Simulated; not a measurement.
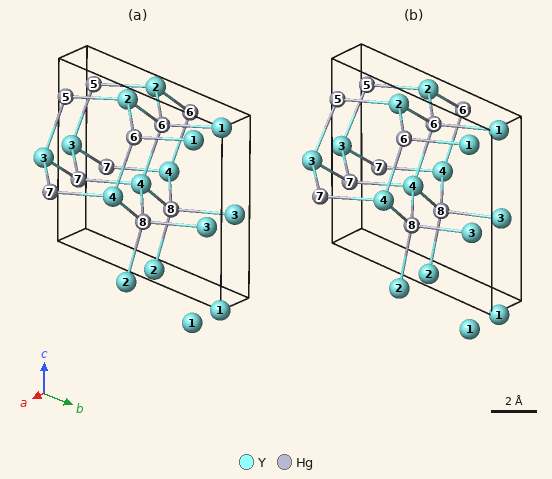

The structure of crystalline YHg (built on the zinc blende_216 type) (coarse preliminary run) before (left) and after (right) a relaxation, at one scale.

The picture is a ball-and-stick view of the cell of the calculation, repeated 2 × 1 × 1 with one cell outlined, seen slightly off an axis.

Method: DFT PBE, scalar-relativistic, plane waves, PAW.

Input
```yaml
crystal:
  lattice:
    - [0.0454629886, 3.3536211841, 3.4331218733]
    - [6.7387714163, 3.2728260811, -3.2614007932]
    - [-6.8009519246, 3.2440806123, -3.4145072786]
  atoms:
    - { symbol: "Y", position: [-0.0157162848, -0.005793085, 0.9973514655] }
    - { symbol: "Y", position: [0.5016691244, 0.5066388678, 0.0021330143] }
    - { symbol: "Y", position: [0.5166842461, -0.0008118727, 0.4915722276] }
    - { symbol: "Y", position: [0.9968134449, 0.5066137415, 0.5040787139] }
    - { symbol: Hg, position: [0.4868997958, 0.1261000824, 0.8715810495] }
    - { symbol: Hg, position: [0.9919869091, 0.6317913466, 0.8757535069] }
    - { symbol: Hg, position: [0.0037990181, 0.1254363663, 0.3848797772] }
    - { symbol: Hg, position: [0.5178637464, 0.6100245531, 0.3726502452] }
basis:
  ecutwfc: 420
kpoints:
  mp_grid: { grid: [6, 4, 4] }
hamiltonian:
  xc: pbe
scf:
  occupations: { method: gaussian, width: 0.1 }
output:
  forces: true
  stress: true
  eigenvalues: true
relax:
  adjacent_minimum: "off"
  f_tol: 0.015
  max_steps: 120
  cell: { stress_tol: 0.15 }
```

Launched with:
```bash
dft run input.yaml --threads 1 --pin off --max-ram 2560MiB --backend cpu --events-out ev --progress --plain --runs-dir out
```

> What changed between the two?

The run was cut off at its time limit before the relaxation converged, so the last structure is only a point on the way. The largest move relative to the cell is that of Y1, 0.38 Å roughly along [−3 3 1]. Largest moves by element: Y 0.38 Å, Hg 0.36 Å. The volume changes by −0.1 %, with a 4.799 → 4.899 Å (+2.1 %), b 8.171 → 8.069 Å (−1.2 %), c 8.273 → 8.342 Å (+0.8 %), α 110.9° → 113.0°, β 91.7° → 93.6°, γ 89.9° → 90.0°. Near-neighbour distances that change, for instance: Y1–Hg6 2.768 → 2.999 Å, Y4–Hg8 2.771 → 2.992 Å, Y4–Hg8 (another image) 2.995 → 2.827 Å, Y3–Hg7 2.844 → 2.968 Å. Among the angles between lasting bonds that change: Y1–Hg5–Y3 113.6° → 131.2°, Hg5–Y1–Hg7 110.1° → 125.0°, Hg6–Y4–Hg8 112.4° → 125.5°. The space group stays P1 (No. 1). The energy falls by 77.9 meV per atom in 2 geometry steps. Largest force component: 0.66 eV/Å at the start, 0.65 eV/Å at the end. Pressure: 0.61 GPa at the start and −0.59 GPa at the end. The run took 3.5 min on 1 thread of Intel(R) Xeon(R) 6975P-C (Granite Rapids), with other jobs on the host, peak memory 1.1 GiB.
